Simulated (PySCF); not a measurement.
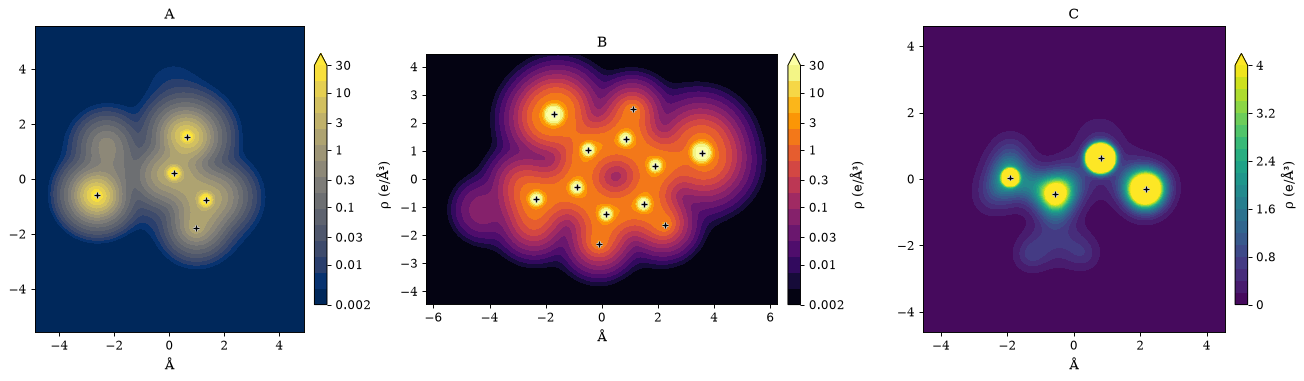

The electron density of 3 systems, each on a plane through atoms (crosses mark nuclei in the plane).

Theory: PySCF 2.14.0, PBE0/pcSseg-1, SCF density, gas phase, non-relativistic.

System 1: C3H11NOSi, the plane of atoms N2, Si4 and O6. Geometry: GFN2-xTB, MD frame at 250 fs, 300 K.

```xyz
17

C     1.2235    0.4365   -0.7449
N     0.3745   -0.0091    0.3309
C     1.1919   -0.6152    1.3591
Si   -1.2842   -0.4430    0.0690
C    -2.0543    1.1179   -0.8280
O    -1.9326   -0.7933    1.5476
H     1.9853    1.1912   -0.4198
H     1.6770   -0.4412   -1.2178
H     0.5833    0.9006   -1.5519
H     2.0696   -0.0657    1.5251
H     1.4293   -1.7410    1.2349
H     0.6577   -0.5946    2.3090
H    -1.4441   -1.6647   -0.6489
H    -2.1229    1.0753   -1.8858
H    -3.0331    1.2967   -0.3796
H    -1.4211    1.9949   -0.6351
H    -2.0044   -0.0420    2.1331
```

System 2: C4H8F2O2Si, the plane of atoms C2, C3 and O4. Geometry: PBE0-D3(BJ)/def2-SVP.

```xyz
17

F    -1.6915   -0.7906   -1.5725
C    -1.2919   -1.4937   -0.4594
C    -0.4126   -0.6223    0.4051
O    -1.1614    0.4496    0.9450
Si   -0.9615    1.8208   -0.0013
O     0.3987    1.2830   -0.8227
C     0.7732   -0.0024   -0.3820
C     2.0084    0.1260    0.4899
F     2.4300   -1.1238    0.8696
H    -2.1881   -1.7964    0.1062
H    -0.7428   -2.3938   -0.7852
H    -0.0214   -1.2429    1.2296
H    -2.0843    2.1081   -0.9285
H    -0.6855    2.9960    0.8671
H     1.0205   -0.6307   -1.2545
H     2.8116    0.6320   -0.0691
H     1.7749    0.7155    1.3941
```

System 3: C9H7ClFS (SMILES C=C(F)Cc1ccc([S-])cc1Cl) (charge −1), the plane of atoms C4, C5 and C6. Geometry: PBE0-D3(BJ)/def2-SVP.

```json
{"atom": "C", "x (Å)": "2.4882", "y (Å)": "-0.4112", "z (Å)": "-0.8406"}
{"atom": "C", "x (Å)": "2.5490", "y (Å)": "-0.0916", "z (Å)": "0.4479"}
{"atom": "F", "x (Å)": "3.7508", "y (Å)": "0.0114", "z (Å)": "1.0545"}
{"atom": "C", "x (Å)": "1.4250", "y (Å)": "0.1811", "z (Å)": "1.3961"}
{"atom": "C", "x (Å)": "0.0576", "y (Å)": "0.1509", "z (Å)": "0.7868"}
{"atom": "C", "x (Å)": "-0.7360", "y (Å)": "-1.0092", "z (Å)": "0.8073"}
{"atom": "C", "x (Å)": "-1.9871", "y (Å)": "-1.0706", "z (Å)": "0.2179"}
{"atom": "C", "x (Å)": "-2.5694", "y (Å)": "0.0427", "z (Å)": "-0.4579"}
{"atom": "S", "x (Å)": "-4.1154", "y (Å)": "-0.0137", "z (Å)": "-1.1857"}
{"atom": "C", "x (Å)": "-1.7589", "y (Å)": "1.2162", "z (Å)": "-0.4774"}
{"atom": "C", "x (Å)": "-0.5098", "y (Å)": "1.2480", "z (Å)": "0.1192"}
{"atom": "Cl", "x (Å)": "0.4118", "y (Å)": "2.7477", "z (Å)": "0.0295"}
{"atom": "H", "x (Å)": "3.4009", "y (Å)": "-0.5850", "z (Å)": "-1.4127"}
{"atom": "H", "x (Å)": "1.5127", "y (Å)": "-0.4871", "z (Å)": "-1.3209"}
{"atom": "H", "x (Å)": "1.6311", "y (Å)": "1.1606", "z (Å)": "1.8625"}
{"atom": "H", "x (Å)": "1.4956", "y (Å)": "-0.5644", "z (Å)": "2.2088"}
{"atom": "H", "x (Å)": "-0.3374", "y (Å)": "-1.8972", "z (Å)": "1.3121"}
{"atom": "H", "x (Å)": "-2.5735", "y (Å)": "-1.9918", "z (Å)": "0.2602"}
{"atom": "H", "x (Å)": "-2.1467", "y (Å)": "2.1048", "z (Å)": "-0.9776"}
```

### Which map belongs to which system?

Panel A is system 2, C4H8F2O2Si: the plane holds C, O, F and H. C–O (1.41 Å): the density is about 2 e/Å³ at the midpoint, with its minimum of 1.7 e/Å³ about 0.5 Å from C. Panel B is system 3, C9H7ClFS: the plane holds C, S, Cl and H. C–S (1.71 Å): ρ is about 1.4 e/Å³ halfway. Panel C is system 1, C3H11NOSi: the plane holds C, N, Si and O. C–N (1.44 Å): ρ is about 1.9 e/Å³ halfway.

Cost: 3 timed runs behind this (PBE0/pcSseg-1 NMR shielding; inputs of 17 to 19 atoms) took 26 to 63 s of wall time each, on 1 to 2 threads of Arm Neoverse V2 or Intel Xeon Platinum 8488C. The hosts were shared with other jobs, which can slow a run.
